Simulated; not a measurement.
# TiP: one candidate of a structure search, part 2 of 2

Aim: relax a trial structure of TiP and see where it ends.

DFT PBE, scalar-relativistic, plane waves, PAW. Earlier steps stand in the parts before.

**4. Another rough relaxation**

The end of the coarse run is made exact in the group found at a tolerance of 0.06 Å and reduced to its primitive cell.

input.yaml

```yaml
crystal:
  lattice:
    - [4.4132167015, 0.0, 0.0]
    - [-2.2066083507, 3.8219577759, 0.0]
    - [0.0, 0.0, 4.6127860936]
  atoms:
    - { symbol: Ti, position: [0.6666666667, 0.3333333333, 0.5] }
    - { symbol: Ti, position: [0.3333333333, 0.6666666667, 0.5] }
    - { symbol: P, position: [0.0, 0.0, 0.5] }
    - { symbol: P, position: [0.0, 0.0, 0.0] }
basis:
  ecutwfc: 420
kpoints:
  mp_grid: { grid: [6, 6, 4] }
hamiltonian:
  xc: pbe
scf:
  occupations: { method: gaussian, width: 0.1 }
  lower_state_search: "off"
output:
  forces: true
  stress: true
  eigenvalues: true
relax:
  adjacent_minimum: "off"
  f_tol: 0.04
  max_steps: 70
  cell: { stress_tol: 0.4 }
```

Launch:

```console
> dft run input.yaml --threads 1 --pin off --max-ram 2560MiB --backend cpu --events-out ev --progress --plain --runs-dir out
```

Output, shortened:

```text
[...]
relax step   4: F+E_penalty+E_count = -6509.11228520 eV  Δ(F+E_penalty+E_count) = +3.590e-5 eV  max|allowed force component| = 3.123e-17 eV/Å  Δτ_max = 0.0000 Å  P = -0.011 GPa  Ω = 77.548 Å³  stress off target by 2.21e-1 GPa  SCF on the basis re-selected at this cell (its energy is not [...]
SCF converged after 6 iterations
Free energy (F): -6509.112285 eV
[...]
E sigma→0 (E₀):  -6509.097401 eV
[...]
    - [4.379684917085392, -2.864817619268707e-11, 0.0]
    - [-2.189842458517886, 3.7929183987818167, 0.0]
    - [0.0, 0.0, 4.668239481557357]
  atoms:
    - { symbol: Ti, position: [0.6666666666666667, 0.33333333333333326, 0.49999999999999994] }
    - { symbol: Ti, position: [0.3333333333333333, 0.6666666666666666, 0.49999999999999994] }
    - { symbol: P, position: [-1.8183353876371604e-35, -1.3733313841801647e-46, 0.49999999999999994] }
    - { symbol: P, position: [-5.625949267795936e-37, -8.3985314041755e-36, 0.0] }
```

Run time: 6.8 s. Hardware: 1 thread of INTEL XEON PLATINUM 8581C at 2.10GHz (Emerald Rapids), shared host; peak memory 0.41 GiB.

**5. Spin check on a coarse mesh**

input.yaml

```yaml
crystal:
  lattice:
    - [4.3796849171, 0.0, 0.0]
    - [-2.1898424585, 3.7929183988, 0.0]
    - [0.0, 0.0, 4.6682394816]
  atoms:
    - { symbol: Ti, position: [0.6666666667, 0.3333333333, 0.5], spin: 1.0 }
    - { symbol: Ti, position: [0.3333333333, 0.6666666667, 0.5], spin: 1.0 }
    - { symbol: P, position: [0.0, 0.0, 0.5] }
    - { symbol: P, position: [0.0, 0.0, 0.0] }
basis:
  ecutwfc: 420
kpoints:
  mp_grid: { grid: [6, 6, 4] }
hamiltonian:
  xc: pbe
scf:
  occupations: { method: gaussian, width: 0.1 }
  lower_state_search: "off"
output:
  forces: true
  stress: true
  eigenvalues: true
  populations: true
magnetization:
  spin_polarized: true
```

Launch:

```console
> dft run input.yaml --threads 1 --pin off --max-ram 2560MiB --backend cpu --events-out ev --progress --plain --runs-dir out
```

Output, shortened:

```text
[...]
SCF converged after 19 iterations
Magnetization: 1.7901 μB (17.8951 up, 16.1049 down)
Absolute magnetization: 2.1084 μB (∫|ρ↑−ρ↓|, with the PAW one-centre terms)
Spin contamination: 0.0559 ħ² per cell (⟨S²⟩ above its minimum at these occupations)
[...]
       -0.000000       2.629144       0.000000
        0.000000       0.000000      -0.437489
  P = ⅓ Tr σ = 1.6069 GPa (16.069 kbar)
--- Band table (eV; the first three rows and the last of 42) ---
[... band rows left out ...]
[...]
--- Löwdin populations: 4 sites ---
  site symbol       q [e]    m [muB]
     0     Ti     11.5722     0.9374
     1     Ti     11.5722     0.9374
     2      P      5.0755    -0.0200
     3      P      5.4054    -0.1471
  spilling = 0.011020 (of n_electrons = 34.000000)
```

Run time: 5.9 s. Hardware: 1 thread of INTEL XEON PLATINUM 8581C at 2.10GHz (Emerald Rapids), shared host; peak memory 0.4 GiB.

Per atom:

| atom | moment in the atom's sphere (μB) | Löwdin electrons |
| --- | --- | --- |
| Ti1 | 0.68 | 11.57 |
| Ti2 | 0.68 | 11.57 |
| P3 | -0.04 | 5.08 |
| P4 | -0.07 | 5.41 |

The Löwdin counts miss 0.37 of the 34 electrons, which the atomic orbitals do not span, so they are no charges.

The same cell is solved with trial moments on Ti. The largest site moment that stays is 0.68 μB and the cell's total 1.79 μB. The workflow keeps spin only above 0.25 μB on a site, so spin is kept from here on.

**6. Full relaxation**

The end of the coarse run is made exact in the group found at a tolerance of 0.06 Å and reduced to its primitive cell.

input.yaml

```yaml
crystal:
  lattice:
    - [4.3796849171, 0.0, 0.0]
    - [-2.1898424585, 3.7929183988, 0.0]
    - [0.0, 0.0, 4.6682394816]
  atoms:
    - { symbol: Ti, position: [0.6666666667, 0.3333333333, 0.5], spin: 0.75 }
    - { symbol: Ti, position: [0.3333333333, 0.6666666667, 0.5], spin: 0.75 }
    - { symbol: P, position: [0.0, 0.0, 0.5] }
    - { symbol: P, position: [0.0, 0.0, 0.0] }
basis:
  ecutwfc: 420
kpoints:
  mp_grid: { grid: [12, 12, 10] }
hamiltonian:
  xc: pbe
scf:
  occupations: { method: gaussian, width: 0.1 }
output:
  forces: true
  stress: true
  eigenvalues: true
  populations: true
magnetization:
  spin_polarized: true
relax:
  adjacent_minimum: "off"
  f_tol: 0.01
  max_steps: 80
  cell: { stress_tol: 0.05 }
```

Launch:

```console
> dft run input.yaml --threads 1 --pin off --max-ram 2560MiB --backend cpu --events-out ev --progress --plain --runs-dir out
```

Output:

```text
Warning: RAYON_NUM_THREADS=1 ignored (pool sized by the plan → 1); use --threads N
Engine: dft, x86_64-unknown-linux-gnu
Pseudopotentials: kind: paw
Pseudopotential: Ti, paw, valence charge 12, recommended cutoff 420 eV (normal), Ti.paw
Pseudopotential: P, paw, valence charge 5, recommended cutoff 420 eV (normal), P.paw
Functional definition: PBE
  parameter kappa = 0.804
  parameter beta = 0.06672455060314922
  exchange = pbe_x(kappa = kappa, mu = beta*pi^2/3)
  correlation = pbe_c(beta = beta)
Crystal: 4 atoms, lattice volume = 77.548 Å³
Basis set: ecut = 420 eV, 1545 PW (Γ), exchange–correlation on 60×60×64 points (8 copies of the dense FFT grid, shifted against one another)
Bands: 22, of which v1, the nominal top of the filled ones, is band 17 counted from 1 (16 counted from 0)
Symmetry: 24 space group operations
Space group: P6/mmm (ITA 191), of the structure as read, at distance tolerance 4.3e-5 Å
Magnetic group: BNS 191.233 (UNI 1463), of the structure as read, at distance tolerance 4.3e-5 Å
k-points: 114 of 1440
Non-local potential: Ti, projectors of the file, l = 0: 3, l = 1: 2, l = 2: 3, l = 3: 1
Non-local potential: P, projectors of the file, l = 0: 2, l = 1: 2, l = 2: 2
PAW form: soft (Blöchl's): semilocal exchange-correlation on the pseudo side does not see the compensation charge
PAW one-centre angular grid: Ti, 590 points (default); XC on 64 Gauss nodes
PAW one-centre angular grid: P, 110 points (default); XC on 64 Gauss nodes
Initial density: superposition of atomic densities (chi_scale 0.1, normalization cell)
Starting moments: Σ|m| = 1.5 μB on 2 of 4 sites
Initial wavefunctions: pseudopotential atomic-orbital guess
Functional: x = pbe(κ = 0.804, μ = 0.2195149727645171), c = pbe(β = 0.06672455060314922)
SCF iter   1: F=—  HF=-6508.234726 eV  |F-HF|=—  |Δ(HF+E_count)|=         —  Δρ=2.31e-2 (↑2.31e-2 ↓2.05e-2)  dr2=3.31e0  dr2_m=2.65e-2  M=1.321 μB ∫|m|=1.517 μB  β_m=0.30  ethr=3.10e-3  ⟨swp⟩=6.0  Hψ=24419  notcnv=0
Mixer restart at iter 1: flushing history
preconditioner: auto → Kerker (q_TF=auto, 2.378 Å⁻¹)  [metal: Δε(μ)=0.003 eV  Ē_g=6.176 eV  σ=0.100 eV  W_gap=0.02  n_scr=20 (ndim 8)  ℏωp=17.9 eV  f_vac=0.000  D(μ)=5.67/eV (n_scr^D=70)]
spin=Collinear: Kerker preconditioning applied to the charge; magnetization (m = ρ↑ − ρ↓) channel mixes plain (no charge-response kernel on spin).
SCF iter   2: F=—  HF=-6508.794520 eV  |F-HF|=—  |Δ(HF+E_count)|=   5.60e-1  Δρ=1.82e-2 (↑1.82e-2 ↓1.62e-2)  dr2=2.25e0  dr2_m=1.26e-2  M=1.389 μB ∫|m|=1.566 μB  β_m=0.59  ethr=3.10e-3  ⟨swp⟩=1.7  Hψ=7183  notcnv=0  defer=8
SCF iter   3: F=—  HF=-6509.120428 eV  |F-HF|=—  |Δ(HF+E_count)|=   3.26e-1  Δρ=5.41e-3 (↑5.18e-3 ↓5.41e-3)  dr2=1.57e-1  dr2_m=1.04e-3  M=1.609 μB ∫|m|=1.761 μB  β_m=0.68  ethr=3.10e-3  ⟨swp⟩=3.2  Hψ=10318  notcnv=0  defer=40
SCF iter   4: F=—  HF=-6509.143864 eV  |F-HF|=—  |Δ(HF+E_count)|=         —  Δρ=5.57e-3 (↑4.71e-3 ↓5.57e-3)  dr2=3.58e-2  dr2_m=1.45e-2  M=1.885 μB ∫|m|=2.048 μB  β_m=0.68  ethr=4.61e-4  ⟨swp⟩=2.7  Hψ=9612  notcnv=0  defer=56
Mixer restart at iter 4: flushing history
SCF iter   5: F=—  HF=-6509.169071 eV  |F-HF|=—  |Δ(HF+E_count)|=   2.52e-2  Δρ=3.83e-3 (↑3.27e-3 ↓3.83e-3)  dr2=1.38e-2  dr2_m=7.58e-3  M=1.988 μB ∫|m|=2.176 μB  β_m=0.64  ethr=1.05e-4  ⟨swp⟩=1.6  Hψ=5750  notcnv=0  defer=55
SCF iter   6: F=—  HF=-6509.174482 eV  |F-HF|=—  |Δ(HF+E_count)|=         —  Δρ=1.88e-3 (↑1.88e-3 ↓1.16e-3)  dr2=1.75e-3  dr2_m=1.52e-3  M=2.145 μB ∫|m|=2.392 μB  β_m=0.84  ethr=4.05e-5  ⟨swp⟩=2.0  Hψ=7091  notcnv=0  defer=55
Mixer restart at iter 6: flushing history
SCF iter   7: F=—  HF=-6509.175722 eV  |F-HF|=—  |Δ(HF+E_count)|=   1.24e-3  Δρ=8.73e-4 (↑8.70e-4 ↓8.73e-4)  dr2=5.30e-4  dr2_m=4.89e-4  M=2.180 μB ∫|m|=2.441 μB  β_m=0.92  ethr=5.14e-6  ⟨swp⟩=3.0  Hψ=10225  notcnv=0  defer=55
SCF iter   8: F=—  HF=-6509.176145 eV  |F-HF|=—  |Δ(HF+E_count)|=   4.23e-4  Δρ=5.70e-4 (↑5.70e-4 ↓3.04e-4)  dr2=1.49e-4  dr2_m=1.17e-4  M=2.221 μB ∫|m|=2.502 μB  β_m=0.91  ethr=1.56e-6  ⟨swp⟩=2.0  Hψ=8555  notcnv=0  defer=55
SCF iter   9: F=—  HF=-6509.176149 eV  |F-HF|=—  |Δ(HF+E_count)|=   4.35e-6  Δρ=1.59e-4 (↑1.59e-4 ↓7.16e-5)  dr2=7.78e-5  dr2_m=2.97e-6  M=2.239 μB ∫|m|=2.532 μB  β_m=0.95  ethr=4.37e-7  ⟨swp⟩=2.2  Hψ=9035  notcnv=0  defer=55
SCF iter  10: F=—  HF=-6509.176151 eV  |F-HF|=—  |Δ(HF+E_count)|=   2.51e-6  Δρ=3.63e-5 (↑1.84e-5 ↓3.63e-5)  dr2=5.19e-6  dr2_m=2.47e-7  M=2.238 μB ∫|m|=2.530 μB  β_m=0.98  ethr=2.29e-7  ⟨swp⟩=2.0  Hψ=6522  notcnv=0  defer=55
SCF iter  11: F=—  HF=-6509.176152 eV  |F-HF|=—  |Δ(HF+E_count)|=   6.69e-7  Δρ=1.83e-5 (↑1.83e-5 ↓1.05e-5)  dr2=2.33e-7  dr2_m=1.36e-7  M=2.239 μB ∫|m|=2.532 μB  β_m=0.93  ethr=1.53e-8  ⟨swp⟩=2.0  Hψ=6782  notcnv=0  defer=55
SCF iter  12: F=—  HF=-6509.176152 eV  |F-HF|=—  |Δ(HF+E_count)|=   4.17e-8  Δρ=2.82e-6 (↑2.82e-6 ↓1.29e-6)  dr2=8.69e-9  dr2_m=2.33e-9  M=2.238 μB ∫|m|=2.531 μB  β_m=0.96  ethr=6.86e-10  ⟨swp⟩=2.6  Hψ=8332  notcnv=0  defer=55
iter 13 did not close the SCF: its close was put off until two iterations running show no level that it waits for move by more than its bar (scf_convergence_deferred on its scf_iter line)
SCF iter  13: F=-6509.176152 eV  HF=-6509.176152 eV  |F-HF|=1.46e-11  |Δ(HF+E_count)|=   1.07e-8  Δρ=6.37e-7 (↑5.29e-7 ↓6.37e-7)  dr2=6.67e-10  dr2_m=1.76e-10  M=2.239 μB ∫|m|=2.532 μB  β_m=0.98  ethr=2.56e-11  ⟨swp⟩=5.1  Hψ=21357  notcnv=0
iter 14 did not close the SCF: its close was put off until two iterations running show no level that it waits for move by more than its bar (scf_convergence_deferred on its scf_iter line)
SCF iter  14: F=-6509.176152 eV  HF=-6509.176152 eV  |F-HF|=3.31e-10  |Δ(HF+E_count)|=  6.73e-10  Δρ=4.76e-7 (↑2.25e-7 ↓4.76e-7)  dr2=4.57e-10  dr2_m=5.90e-11  M=2.239 μB ∫|m|=2.532 μB  β_m=0.99  ethr=1.96e-12  ⟨swp⟩=1.0  Hψ=13631  notcnv=0
SCF iter  15: F=-6509.176152 eV  HF=-6509.176152 eV  |F-HF|=7.28e-12  |Δ(HF+E_count)|=  5.09e-11  Δρ=1.04e-7 (↑1.04e-7 ↓9.62e-8)  dr2=8.01e-12  dr2_m=5.86e-12  M=2.239 μB ∫|m|=2.532 μB  ethr=1.34e-12  ⟨swp⟩=1.0  Hψ=12636  notcnv=0
SCF 1 converged in 15 iterations: F = -6509.176152 eV  dr2 = 8.01e-12
relax step   1: F+E_penalty+E_count = -6509.17615220 eV  Δ(F+E_penalty+E_count) = +0.000e0 eV  max|allowed force component| = 4.510e-17 eV/Å  Δτ_max = 0.0000 Å  P = +2.131 GPa  Ω = 77.548 Å³  (15 SCF iters, dr2 threshold 1.00e-7 eV, accepted)
[... 22 lines left out ...]
relax step   2: F+E_penalty+E_count = -6509.19806101 eV  Δ(F+E_penalty+E_count) = -2.191e-2 eV  max|allowed force component| = 4.626e-17 eV/Å  Δτ_max = 0.0000 Å  P = +0.319 GPa  Ω = 78.968 Å³  energy of the carried Pulay correction = -1.997e-4 eV  (11 SCF iters, dr2 threshold 4.00e-7 eV, accepted)
[... 12 lines left out ...]
relax step   3: F+E_penalty+E_count = -6509.19953659 eV  Δ(F+E_penalty+E_count) = -1.476e-3 eV  max|allowed force component| = 3.701e-17 eV/Å  Δτ_max = 0.0000 Å  P = -0.053 GPa  Ω = 79.200 Å³  energy of the carried Pulay correction = -2.339e-4 eV  (8 SCF iters, dr2 threshold 4.00e-7 eV, accepted)
[... 10 lines left out ...]
relax step   4: F+E_penalty+E_count = -6509.19959606 eV  Δ(F+E_penalty+E_count) = -5.947e-5 eV  max|allowed force component| = 2.197e-17 eV/Å  Δτ_max = 0.0000 Å  P = +0.001 GPa  Ω = 79.116 Å³  energy of the carried Pulay correction = -2.233e-4 eV  (6 SCF iters, dr2 threshold 7.28e-8 eV, accepted)
[... 11 lines left out ...]
relax step   5: F+E_penalty+E_count = -6509.19983352 eV  Δ(F+E_penalty+E_count) = -2.375e-4 eV  max|allowed force component| = 1.850e-17 eV/Å  Δτ_max = 0.0000 Å  P = +0.005 GPa  Ω = 79.116 Å³  stress off target by 5.49e-3 GPa  SCF on the basis re-selected at this cell (its energy is not comparable with the rows above)  (7 SCF iters)
basis re-selected at this cell: Δ(F+E_penalty+E_count) = -2.375e-4 eV, ΔP = +0.004 GPa vs the last step (what re-selecting the basis moved, of the pressure what is left beyond the Pulay correction that the steps carried, after the strain that the cell walked since its last selection, with what the two solves' SCF thresholds leave and, on support functions, any second-order correction that the steps lacked; it is no measure of the basis error at this ecutwfc). This SCF's stress stands 5.49e-3 GPa from its target on what of the cell is left free (relax.cell.stress_tol is 5.00e-2 GPa) and its largest allowed force component is 1.85e-17 eV/Å (relax.f_tol is 1.00e-2 eV/Å): within both
SCF converged after 7 iterations
Magnetization: 2.3662 μB (18.1831 up, 15.8169 down)
Absolute magnetization: 2.6929 μB (∫|ρ↑−ρ↓|, with the PAW one-centre terms)
Spin contamination: 0.0684 ħ² per cell (⟨S²⟩ above its minimum at these occupations)
Per-site moments (μB) at R_I (Å): [(0.8895237217268054, 1.0568740290782597), (0.8895237217268055, 1.0568740290782597), (-0.03694386639718461, 0.9567682142324152), (-0.06854756358620313, 0.9567682142324152)]
Free energy (F): -6509.199834 eV
Harris-Foulkes:  -6509.199834 eV  (|F-HF|=1.82e-12)
Internal energy: -6509.186667 eV  (E = F + TS)
E sigma→0 (E₀):  -6509.193250 eV
Entropy (-TS):   -0.013167 eV (-3.292 meV/atom)
Fermi energy:    9.473001 eV
--- Per-component energies (eV) ---
  E_band       = -384.963129
  E_kinetic    = 690.117722
  E_local      = -2672.081399  (includes V_loc(G=0)·N_el)
  E_nonlocal   = 88.784096
  E_hartree    = 1117.657899
  E_xc         = -317.658990
  E_vxc        = -365.202921  (∫ρ·V_xc dr)
  E_paw        = -3237.153100  (= ΣΔE_a)
  E_vpaw       = -361.896717  (= ΣTr[D̂ρ^β])
  E_aug_tail   = 0.000242  (compensation charges beyond the density's cutoff)
  E_ewald      = -2178.853138
  E_smearing   = -0.013167  (= −TS)
  E_closure    = -0.000000  (closes the sum)
  Σ components = -6509.199834   (vs F -6509.199834, Δ=0.00e0)
--- Forces (eV/Å), atoms counted from 1 ---
  atom   1  Ti     0.00000000    -0.00000000     0.00000000
  atom   2  Ti    -0.00000000     0.00000000     0.00000000
  atom   3  P     -0.00000000     0.00000000     0.00000000
  atom   4  P     -0.00000000     0.00000000     0.00000000
  max |Σ_I F_I| component: 1.39e-17 eV/Å
--- Stress (GPa, compression-positive) ---
        0.005490       0.000000       0.000000
        0.000000       0.005490       0.000000
        0.000000       0.000000       0.004318
  P = ⅓ Tr σ = 0.0051 GPa (0.051 kbar)
--- Band table (eV; the first three rows and the last of 228) ---
  k-point 0 ↑: bands = ["-47.8933", "-47.6397", "-24.4067", "-24.4067", "-24.3278", "-24.1309", "-23.7040", "-23.7040", "-4.0450", "1.9144", "2.9279", "4.5266", "4.5266", "8.6154", "8.8915", "8.8915", "9.2991", "9.2991", "9.7574", "9.7574", "10.0900", "10.3914"]
  k-point 1 ↑: bands = ["-47.8933", "-47.6397", "-24.4067", "-24.4067", "-24.3280", "-24.1310", "-23.7040", "-23.7040", "-3.9835", "1.1752", "3.7607", "4.5589", "4.5589", "8.7013", "8.8576", "8.8576", "9.3130", "9.3130", "9.3816", "9.3816", "10.0921", "10.7066"]
  k-point 2 ↑: bands = ["-47.8933", "-47.6397", "-24.4067", "-24.4067", "-24.3285", "-24.1312", "-23.7040", "-23.7040", "-3.8015", "0.1922", "4.6492", "4.6492", "5.0160", "8.7790", "8.7790", "8.8130", "8.8130", "8.9564", "9.3407", "9.3407", "10.0995", "10.9668"]
  k-point 113 ↓: bands = ["-46.9035", "-46.9035", "-23.6005", "-23.4447", "-23.4447", "-23.1448", "-23.1448", "-22.6837", "-2.3978", "-1.6058", "5.2142", "5.2142", "6.2294", "6.2294", "8.8173", "9.0061", "9.3183", "9.3183", "11.0112", "11.0837", "11.0837", "11.1948"]
--- Relaxed structure (4 steps of the walk, 4 accepted, 1 SCFs on fresh bases) ---
  F+E_penalty+E_count = -6509.19983352 eV   max|allowed force component| = 1.850e-17 eV/Å   (the final SCF, on the basis selected at the relaxed cell)
  cell:  # Å, volume = 79.1158 Å³
    - [4.437720037729874, -2.9249995899477484e-11, 0.0]
    - [-2.2188600188396057, 3.8431782875719334, 0.0]
    - [0.0, 0.0, 4.638876190217771]
  atoms:
    - { symbol: Ti, position: [0.6666666666666666, 0.3333333333333333, 0.5] }
    - { symbol: Ti, position: [0.3333333333333333, 0.6666666666666667, 0.5] }
    - { symbol: P, position: [-1.2901237891685636e-35, 4.4297637915639145e-36, 0.5] }
    - { symbol: P, position: [-1.0917761567075905e-35, 8.396716440828663e-36, 0.0] }
--- Löwdin populations: 4 sites ---
  site symbol       q [e]    m [muB]
     0     Ti     11.5500     1.2173
     1     Ti     11.5500     1.2173
     2      P      5.1114    -0.0170
     3      P      5.4001    -0.1627
  spilling = 0.011428 (of n_electrons = 34.000000)
```

Wall time 97 s (1 thread of INTEL XEON PLATINUM 8581C at 2.10GHz (Emerald Rapids), shared host); peak memory 0.66 GiB.

Relaxation path:

| step | E - E(step 1) (eV/cell) | largest force component (eV/Å) | pressure (GPa) | volume (Å³) |
| --- | --- | --- | --- | --- |
| 1 | 0.0000 | 0.0000 | 2.13 | 77.55 |
| 2 | -0.0219 | 0.0000 | 0.32 | 78.97 |
| 3 | -0.0234 | 0.0000 | -0.05 | 79.20 |
| 4 | -0.0234 | 0.0000 | 0.00 | 79.12 |
| 5 | -0.0237 | 0.0000 | 0.01 | 79.12 |

Step 1 is the start. Step 5 repeats the geometry before it on a plane-wave basis chosen anew for that cell, so its energy need not be comparable with the rows above.

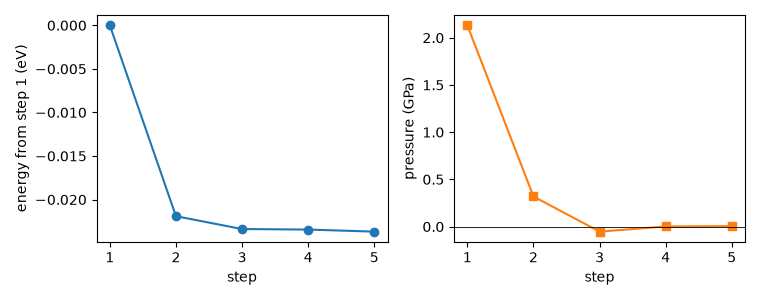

Energy and pressure along the relaxation.

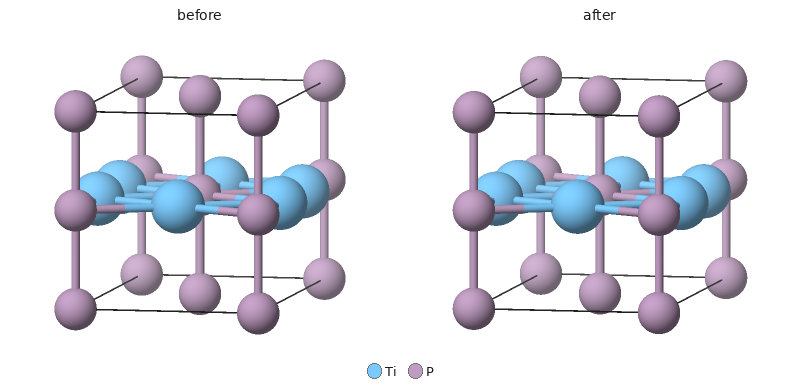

Before and after, at one scale. The change is too small to see at this scale.

|  | before | after | change |
| --- | --- | --- | --- |
| a (Å) | 4.380 | 4.438 | +1.3 % |
| b (Å) | 4.380 | 4.438 | +1.3 % |
| c (Å) | 4.668 | 4.639 | -0.6 % |
| volume (Å³/atom) | 19.39 | 19.78 | +2.0 % |
| shortest distance (Å) | 2.334 | 2.319 | -0.6 % |
| space group (0.01 Å) | P6/mmm | P6/mmm | same |

The run keeps the 24 symmetry operations of the start, so it could not have lowered the symmetry.

Per atom:

| atom | moment in the atom's sphere (μB) | Löwdin electrons |
| --- | --- | --- |
| Ti1 | 0.89 | 11.55 |
| Ti2 | 0.89 | 11.55 |
| P3 | -0.04 | 5.11 |
| P4 | -0.07 | 5.40 |

The Löwdin counts miss 0.39 of the 34 electrons, which the atomic orbitals do not span, so they are no charges.

**7. Outcome**

What follows sums up all 2 parts. Changes of volume or cell count from the first structure of part 1.

```
                              quantity                                                                       value
symmetry at the end (tolerance 0.05 Å)                                                space group P6/mmm (No. 191)
                     conventional cell  a = 4.438 Å, b = 4.438 Å, c = 4.639 Å, α = 90.00°, β = 90.00°, γ = 120.00°
                                volume                                                               19.78 Å³/atom
     energy over the elements, black P                                                               +0.37 eV/atom
                       gap on the mesh                                                                none (metal)
                          total moment                                                                2.37 μB/cell
```

In words: The symmetry goes from space group Cmmm (No. 65) to space group P6/mmm (No. 191), and the volume per atom grows by 9.2 % from the first guess. The formation energy is positive, so the separate elements lie lower. No finished test with a distortion of lower symmetry is shown, so the end may be a saddle point. Other magnetic orders were not searched.
